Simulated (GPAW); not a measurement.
# Run report: CHAlClN, property calculation

CHAlClN, SMILES N#[C][AlH][Cl], computed with PBE/real-space grid, dispersion TS, scalar-relativistic datasets + spin-orbit (GPAW 26.7.0).

The geometry comes from this level: GFN2-xTB. Figures and captions count atoms from 1; the log counts them from 0 in places.

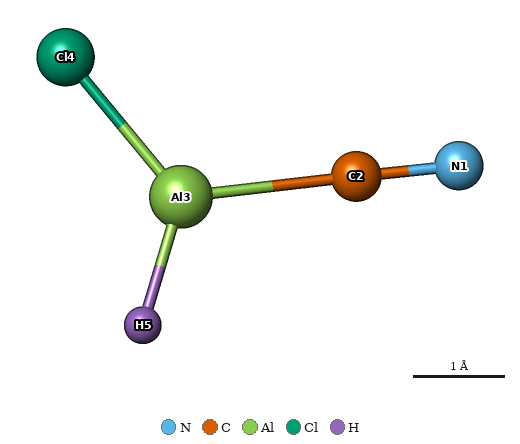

*The input geometry (ball-and-stick view, seen at an oblique angle; atoms are numbered from 1 in the order of the input). Sticks mark near contacts.*

Bond lengths as drawn: Al–C 1.97 Å, Al–Cl 2.01 Å, Al–H 1.53 Å and C–N 1.15 Å.

The input (chalcln_sp.py):
```python
import numpy as np
from ase import Atoms
from ase.calculators.vdwcorrection import vdWTkatchenko09prl
from ase.io import write
from ase.units import Bohr, Debye
from gpaw import GPAW
from gpaw.analyse.hirshfeld import HirshfeldPartitioning
from gpaw.analyse.vdwradii import vdWradii
from gpaw.mpi import world
from gpaw.spinorbit import soc_eigenstates
from gpaw.utilities.adjust_cell import adjust_cell

# Atomic positions
positions_bohr = np.array(
              [[  2.839125,  -2.559483,   2.590852],
               [  1.519850,  -1.318424,   1.383412],
               [ -0.694304,   0.836279,  -0.707381],
               [ -3.940986,  -0.487304,  -2.175056],
               [  0.276316,   3.528931,  -1.091827]])
system = Atoms(["N", "C", "Al", "Cl", "H"], positions=positions_bohr * Bohr)
adjust_cell(system, 4.5, h=0.18)

# Ground state
dft = GPAW(mode="fd",
           legacy_gpaw=True,
           maxiter=150,
           h=0.18,
           xc="PBE",
           symmetry="off",
           txt="-")
system.calc = vdWTkatchenko09prl(HirshfeldPartitioning(dft), vdWradii(system.get_chemical_symbols(), "PBE", world=world))

energy = system.get_potential_energy()
print(f"Energy: {energy:.5f} eV")
forces = system.get_forces()
print("Forces (eV/Ang)")
for symbol, f in zip(system.symbols, forces):
    print(f'{symbol:2} {f[0]:9.4f} {f[1]:9.4f} {f[2]:9.4f}')
dipole = dft.get_dipole_moment(system) / Debye
print(f"Dipole                  {np.linalg.norm(dipole):.3f} D")
homo, lumo = dft.get_homo_lumo()
print(f"HOMO = {homo:.3f} eV")
print(f"LUMO = {lumo:.3f} eV")
print(f"Gap                     {lumo - homo:.3f} eV")

soc = soc_eigenstates(dft)
soc_levels = soc.eigenvalues()[0]
print("Levels with spin-orbit coupling (eV):")
print(soc_levels.round(3))
write("density.cube", system, data=dft.get_all_electron_density(gridrefinement=2) * Bohr**3)
```

Hardware: 1 thread of Arm Neoverse V1, 24 GiB of memory available, shared host.

Launched with:
```bash
python3 chalcln_sp.py
```

The program's output:
```
___ ___ ___ _ _ _
 |   |   |_  | | | |
 | | | | | . | | | |
 |__ |  _|___|_____|  26.7.0
 |___|_|

units:  Angstrom and eV
cores:  1
OpenMP: False

Versions:
  Python: 3.12.14
  ASE:    3.29.0
  Numpy:  2.5.5
  Scipy:  1.18.1
  Libxc:  7.0.0

        _gpaw.cpython-312-aarch64-linux-gnu.so

Input parameters:
  h: 0.18
  maxiter: 150
  mode: fd
  symmetry: off
  xc: PBE

System changes: positions, numbers, cell, pbc, initial_charges, initial_magmoms

Initialize ...

species:
  N:
    name:    Nitrogen
    Z:       7.0
    valence: 5
    core:    2
    charge:  0.0  # [|e|]
    file:    N.PBE.gz
    compensation charges:
      type: gauss
      rc: 0.18  # [Å]
      lmax: 2
    cutoffs:
      filter: 1.11  # [Å]
      core: 0.96  # [Å]
    projectors
    | kind |    occ | energy [eV] | rcut [Å] |
    |------|--------|-------------|----------|
    |   2s |  2.000 |     -18.583 |    0.603 |
    |   2p |  3.000 |      -7.089 |    0.529 |
    |    s |        |       8.629 |    0.603 |
    |    p |        |      20.123 |    0.529 |
    |    d |        |       0.000 |    0.577 |

    Using partial waves for N as LCAO basis

  C:
    name:    Carbon
    Z:       6.0
    valence: 4
    core:    2
    charge:  0.0  # [|e|]
    file:    C.PBE.gz
    compensation charges:
      type: gauss
      rc: 0.20  # [Å]
      lmax: 2
    cutoffs:
      filter: 1.14  # [Å]
      core: 1.14  # [Å]
    projectors
    | kind |    occ | energy [eV] | rcut [Å] |
    |------|--------|-------------|----------|
    |   2s |  2.000 |     -13.751 |    0.635 |
    |   2p |  2.000 |      -5.284 |    0.635 |
    |    s |        |      13.461 |    0.635 |
    |    p |        |      21.927 |    0.635 |
    |    d |        |       0.000 |    0.635 |

    Using partial waves for C as LCAO basis

  Al:
    name:    Aluminium
    Z:       13.0
    valence: 3
    core:    10
    charge:  0.0  # [|e|]
    file:    Al.PBE.gz
    compensation charges:
      type: gauss
      rc: 0.34  # [Å]
      lmax: 2
    cutoffs:
      filter: 1.91  # [Å]
      core: 2.36  # [Å]
    projectors
    | kind |    occ | energy [eV] | rcut [Å] |
    |------|--------|-------------|----------|
    |   3s |  2.000 |      -7.753 |    1.085 |
    |   3p |  1.000 |      -2.712 |    1.085 |
    |    s |        |      19.459 |    1.085 |
    |    p |        |      24.499 |    1.085 |
    |    d |        |       0.000 |    1.085 |

    Using partial waves for Al as LCAO basis

  Cl:
    name:    Chlorine
    Z:       17.0
    valence: 7
    core:    10
    charge:  0.0  # [|e|]
    file:    Cl.PBE.gz
    compensation charges:
      type: gauss
      rc: 0.25  # [Å]
      lmax: 2
    cutoffs:
      filter: 1.40  # [Å]
      core: 1.49  # [Å]
    projectors
    | kind |    occ | energy [eV] | rcut [Å] |
    |------|--------|-------------|----------|
    |   3s |  2.000 |     -20.689 |    0.794 |
    |   3p |  5.000 |      -8.594 |    0.794 |
    |    s |        |       6.523 |    0.794 |
    |    p |        |      18.617 |    0.794 |
    |    d |        |       0.000 |    0.794 |

    Using partial waves for Cl as LCAO basis

  H:
    name:    Hydrogen
    Z:       1.0
    valence: 1
    core:    0
    charge:  0.0  # [|e|]
    file:    H.PBE.gz
    compensation charges:
      type: gauss
      rc: 0.15  # [Å]
      lmax: 2
    cutoffs:
      filter: 0.85  # [Å]
      core: 0.53  # [Å]
    projectors
    | kind |    occ | energy [eV] | rcut [Å] |
    |------|--------|-------------|----------|
    |   1s |  1.000 |      -6.494 |    0.476 |
    |    s |        |      20.717 |    0.476 |
    |    p |        |       0.000 |    0.476 |

    Using partial waves for H as LCAO basis

Reference energy: -21680.212443  # eV

Spin-paired calculation

Convergence criteria:
 Maximum [total energy] change in last 3 cyles: 0.0005 eV / valence electron
 Maximum integral of absolute [dens]ity change: 0.0001 electrons / valence electron
 Maximum integral of absolute [eigenst]ate change: 4e-08 eV^2 / valence electron
 Maximum number of scf [iter]ations: 150
 (Square brackets indicate name in SCF output, whereas a 'c' in
 the SCF output indicates the quantity has converged.)

Symmetries present (total): 1

  ( 1  0  0)
  ( 0  1  0)
  ( 0  0  1)

1 k-point (Gamma)
1 k-point in the irreducible part of the Brillouin zone
       k-points in crystal coordinates                weights
   0:     0.00000000    0.00000000    0.00000000          1/1

Wave functions: Uniform real-space grid
  Kinetic energy operator: 6*3+1=19 point O(h^6) finite-difference Laplacian
  ScaLapack parameters: grid=1x1, blocksize=None
  Wavefunction extrapolation:
    Improved wavefunction reuse through dual PAW basis

Occupation numbers: # Zero width

Eigensolver
   Davidson(niter=2)

Densities:
  Coarse grid: 72*68*68 grid
  Fine grid: 144*136*136 grid
  Total Charge: 0.000000

Density mixing:
  Method: separate
  Backend: msr1
  Linear mixing parameter: 0.05
  old densities: 10
  Width of damping distribution: 1.1
  Damping of long wavelength oscillations: 1  # (no daming)

Hamiltonian:
  XC and Coulomb potentials evaluated on a 144*136*136 grid
  Using the PBE Exchange-Correlation functional
  Interpolation: tri-quintic (5. degree polynomial)
  Poisson solver: FastPoissonSolver using
    Stencil: 6*3+1=19 point O(h^6) finite-difference Laplacian
    FFT axes: []
    FST axes: [np.int64(1), np.int64(2), np.int64(0)]

XC parameters: PBE with 2 nearest neighbor stencil

Memory estimate:
  Process memory now: 386.12 MiB
  Calculator: 254.38 MiB
    Density: 120.70 MiB
      Arrays: 64.51 MiB
      Localized functions: 7.55 MiB
      Mixer: 48.63 MiB
    Hamiltonian: 42.77 MiB
      Arrays: 42.20 MiB
      XC: 0.00 MiB
      Poisson: 0.00 MiB
      vbar: 0.58 MiB
    Wavefunctions: 90.91 MiB
      Arrays psit_nG: 38.91 MiB
      Eigensolver: 51.08 MiB
      Projections: 0.01 MiB
      Projectors: 0.91 MiB

Total number of cores used: 1

Number of atoms: 5
Number of atomic orbitals: 17
Number of bands in calculation: 16
Number of valence electrons: 20
Bands to converge: occupied

... initialized

Initializing position-dependent things.

Density initialized from atomic densities
Creating initial wave functions:
  16 bands from LCAO basis set

         .-------------------------------.
        /|                               |
       / |                               |
      /  |                               |
     /   |                               |
    /    |                               |
   /     |                               |
  /      |                               |
 *       |                               |
 |       |                               |
 |       |                               |
 |       |             CN                |
 |       |           Al                  |
 |       |      Cl                       |
 |       |                               |
 |       .-------------------------------.
 |      /                               /
 |     /                               /
 |    /                               /
 |   /                               /
 |  /                               /
 | /                               /
 |/                               /
 *-------------------------------*

Atomic positions and initial magnetic moments

Positions:
   0 N      8.273940    4.509075    7.381005    ( 0.0000,  0.0000,  0.0000)
   1 C      7.575810    5.165815    6.742055    ( 0.0000,  0.0000,  0.0000)
   2 Al     6.404130    6.306035    5.635655    ( 0.0000,  0.0000,  0.0000)
   3 Cl     4.686060    5.605625    4.858995    ( 0.0000,  0.0000,  0.0000)
   4 H      6.917760    7.730925    5.432215    ( 0.0000,  0.0000,  0.0000)

Unit cell:
           periodic     x           y           z      points  spacing
  1. axis:    no    12.960000    0.000000    0.000000    72     0.1800
  2. axis:    no     0.000000   12.240000    0.000000    68     0.1800
  3. axis:    no     0.000000    0.000000   12.240000    68     0.1800

  Lengths:  12.960000  12.240000  12.240000
  Angles:   90.000000  90.000000  90.000000

Effective grid spacing dv^(1/3) = 0.1800

iter:   1 00:00:03   -29.528103
iter:   2 00:00:05   -29.151046   +0.09  -0.77
iter:   3 00:00:06   -26.911643   +0.54  -0.80
iter:   4 00:00:07   -26.736464   -0.29  -1.18
iter:   5 00:00:09   -26.620654   -0.07  -1.37
iter:   6 00:00:10   -26.594176   -1.14  -1.72
iter:   7 00:00:12   -26.593843   -1.35  -2.17
iter:   8 00:00:13   -26.593544c  -2.03  -2.42
iter:   9 00:00:15   -26.592568c  -2.49  -2.60
iter:  10 00:00:16   -26.592605c  -2.95  -3.25
iter:  11 00:00:18   -26.592588c  -4.02  -3.41
iter:  12 00:00:19   -26.592588c  -4.55  -3.83
iter:  13 00:00:20   -26.592588c  -5.08  -4.17c
iter:  14 00:00:22   -26.592588c  -5.34  -4.41c
iter:  15 00:00:23   -26.592588c  -5.84  -4.71c
iter:  16 00:00:25   -26.592588c  -6.22  -4.86c
iter:  17 00:00:26   -26.592588c  -6.55  -5.58c
iter:  18 00:00:28   -26.592588c  -7.04  -5.47c
iter:  19 00:00:29   -26.592588c  -7.16  -5.39c
iter:  20 00:00:31   -26.592588c  -7.73c -5.67c

Converged after 20 iterations.

Dipole moment: (-0.372420, 0.425517, -0.370819) |e|*Ang

Energy contributions relative to reference atoms: (reference = -21680.212443)

Kinetic:        +34.979908
Potential:      -37.115782
External:        +0.000000
XC:             -25.088732
Entropy (-ST):   +0.000000
Local:           +0.632019
SIC:             +0.000000
--------------------------
Free energy:    -26.592588
Extrapolated:   -26.592588

 Band  Eigenvalues  Occupancy
    0    -22.64728    2.00000
    1    -21.30837    2.00000
    2    -12.79357    2.00000
    3    -10.70917    2.00000
    4     -9.42834    2.00000
    5     -9.12529    2.00000
    6     -8.84303    2.00000
    7     -8.77229    2.00000
    8     -8.63804    2.00000
    9     -8.19658    2.00000
   10     -3.17038    0.00000
   11     -1.79250    0.00000
   12     -1.01704    0.00000
   13     -0.29351    0.00000
   14      0.05819    0.00000
   15      0.17060    0.00000

Fermi level: -5.68348

Gap: 5.026 eV
Transition (v -> c):
  (s=0, k=0, n=9, [0.00, 0.00, 0.00]) -> (s=0, k=0, n=10, [0.00, 0.00, 0.00])
No difference between direct/indirect transitions

Forces in eV/Ang:
  0 N     1.03707   -0.91442    0.93232
  1 C    -1.43338    0.98384   -1.19931
  2 Al    1.51934   -0.14251    0.96283
  3 Cl   -1.24756   -0.62485   -0.53536
  4 H     0.12593    0.66747   -0.16235

vdWTkatchenko09prl
vdW correction: -0.0224716526297954
Energy:         -26.615059989277334

Forces in eV/Ang:
  0 N     1.03908   -0.91766    0.93466
  1 C    -1.42208    0.97599   -1.18975
  2 Al    1.51352   -0.13668    0.95732
  3 Cl   -1.25935   -0.62953   -0.54074
  4 H     0.13023    0.67742   -0.16334
Energy: -26.61506 eV
Forces (eV/Ang)
N     1.0391   -0.9177    0.9347
C    -1.4221    0.9760   -1.1898
Al    1.5135   -0.1367    0.9573
Cl   -1.2593   -0.6295   -0.5407
H     0.1302    0.6774   -0.1633
Dipole                  3.248 D
HOMO = -8.197 eV
LUMO = -3.170 eV
Gap                     5.026 eV
Levels with spin-orbit coupling (eV):
[-22.647 -22.647 -21.308 -21.308 -12.794 -12.794 -10.71  -10.71   -9.43
  -9.43   -9.126  -9.126  -8.842  -8.842  -8.772  -8.772  -8.637  -8.637
  -8.196  -8.196  -3.17   -3.17   -1.792  -1.792  -1.017  -1.017  -0.294
  -0.294   0.058   0.058   0.171   0.171]
```

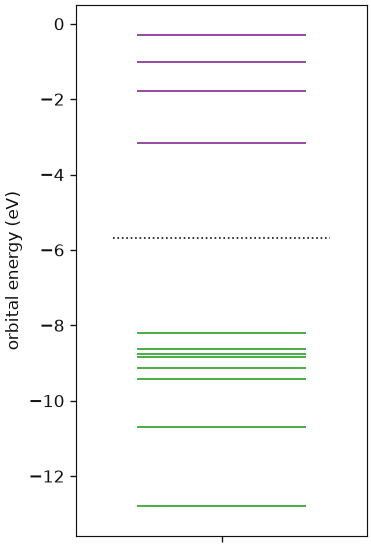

*Orbital energies near the frontier; the dotted line parts filled from empty levels, and levels within 0.02 eV of each other stand side by side.*

Highest filled −8.20 eV, lowest empty −3.17 eV, 5.03 eV apart.

Results in brief:

```tsv
quantity	value
outcome	converged
energy relative to the program's reference atoms	−26.6151 eV
dispersion energy	−0.000826 hartree
largest force	2.095 eV/Å
HOMO	−8.20 eV
LUMO	−3.17 eV
dipole moment	3.25 D
wall time	36 s
peak memory	0.87 GiB
```
